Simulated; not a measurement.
C

C, 64 atoms, a = 9.84 Å, b = 9.84 Å, c = 6.71 Å, α = 90.00°, β = 90.00°, γ = 60.00°.

Space group P6₃/mmc; a generated structure, not necessarily the stable one; computed pressure about 3 GPa in this cell.

Level of theory: DFT PBE, scalar-relativistic, plane waves, PAW.

In a PAW calculation such maps are meaningful between the atoms, not at the nuclei.

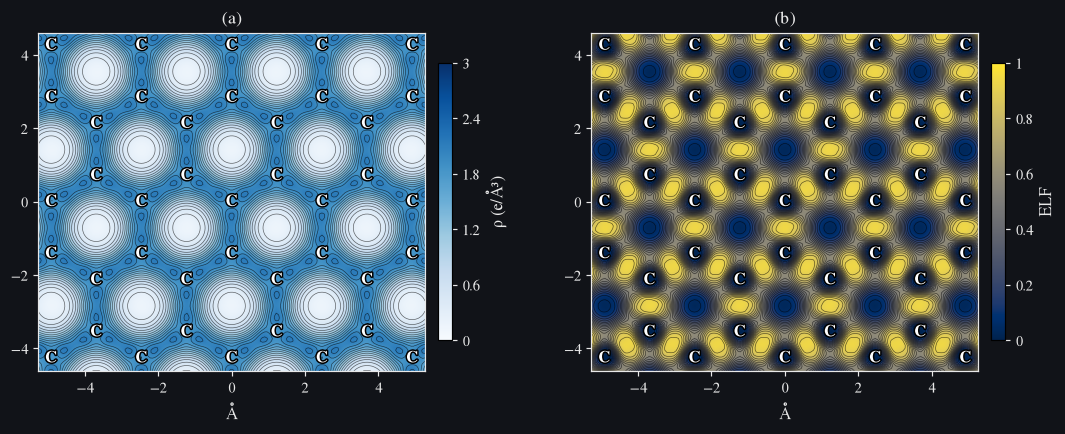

Figure 1. (a) valence pseudo-density; (b) electron localisation function on the (001) plane of the calculation cell.

**Read the bonding off the picture.**

The section cuts through C sites. C–C (1.42 Å): the density is about 2 e/Å³ at the midpoint; the ELF peaks at about 0.95 between the atoms. Between the atoms the lowest density in this plane is 0.15 e/Å³.

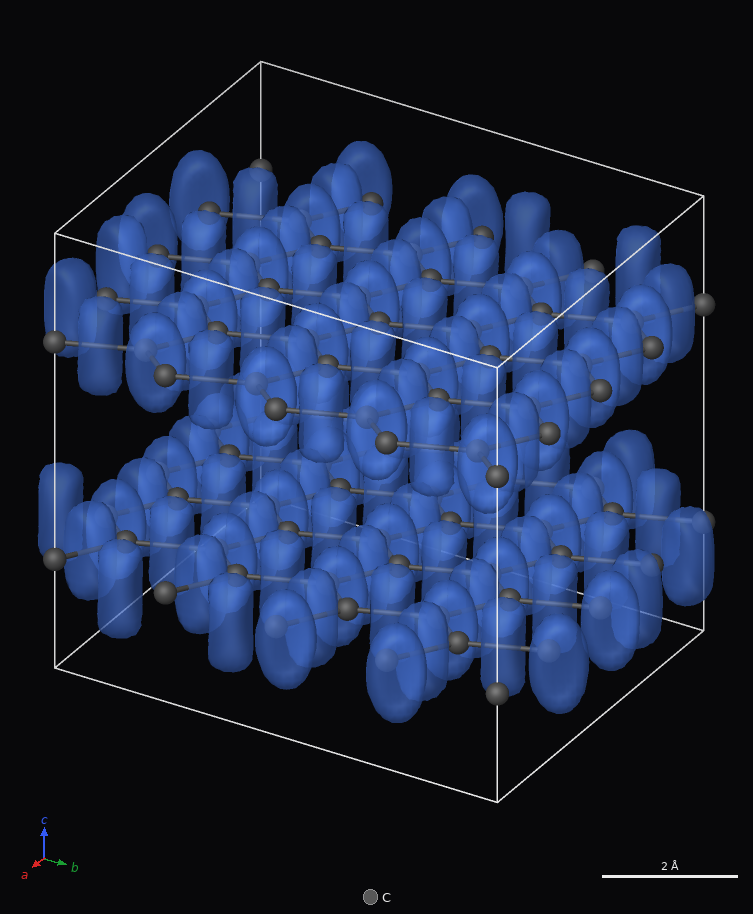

Figure 2. Isosurface of the ELF at 0.75 (blue), seen slightly off an axis. Core shells and regions of very low density are left out. Sticks mark near contacts.

**Identify the bonds, lone pairs and shells in this picture.**

At this value the surface marks out 96 regions between bonded C–C atoms, counted in one cell of 64 atoms. Regions shared between cells count once.

**Metal or insulator at this level of theory?**

It is gapless in this calculation (a metal or semimetal).

A run of the PBE single point behind this (64 atoms in its input) took 5 min on 8 threads of Arm Neoverse V1, with a peak memory of 6.4 GiB. Command: `dft run input.yaml --threads 8 --pin off --max-ram 20480MiB --backend cpu --events-out ev --progress --plain --runs-dir out`. The host was shared, so the time is rough. The program was a development build.
